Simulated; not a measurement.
# Electrostatic potential of 1T-VSSe under 2H-WS₂

1T-VSSe under 2H-WS₂ between vacuum on both sides (PBE+U-D3(BJ), 18 × 18 k-points in the plane). The curve is the electrostatic potential energy of an electron, averaged over planes parallel to the surface; zero is the Fermi level.

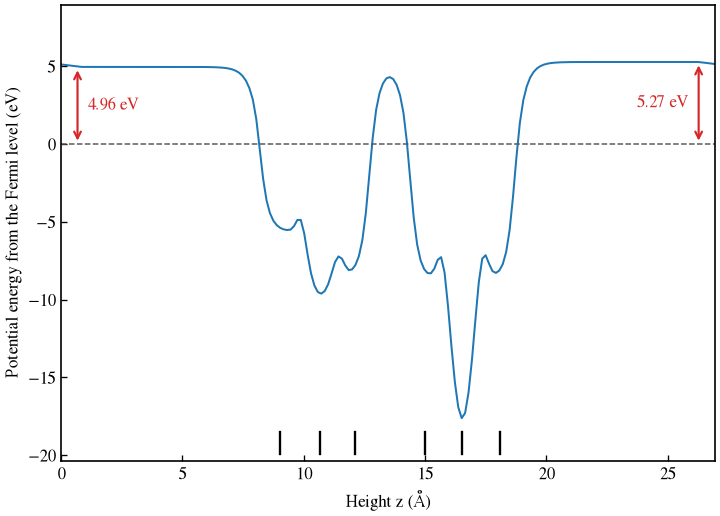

Away from the layers the potential is flat, and its height above the Fermi level is the work function: 5.27 eV on the upper face and 4.96 eV on the lower one. The difference of 0.31 eV is the step that the slab's dipole makes between its two sides. The kink at the cell's edge is the counter-step of the dipole correction. The ticks at the foot mark the six atomic layers, 9.1 Å from the first to the last. Near the atoms the curve depends on how their cores are smoothed; only its flat parts count here. Both sheets share one cell in the plane, so at least one of them is strained.

Values given without a source come from calculations.

Run time: 17 min on 4 threads of Arm Neoverse N1, shared host (SCF, bands and DOS, PBE+U-D3(BJ), spin-polarised, VWSeS3, 6 atoms, k-mesh 18×18×1, cutoff 420 eV).
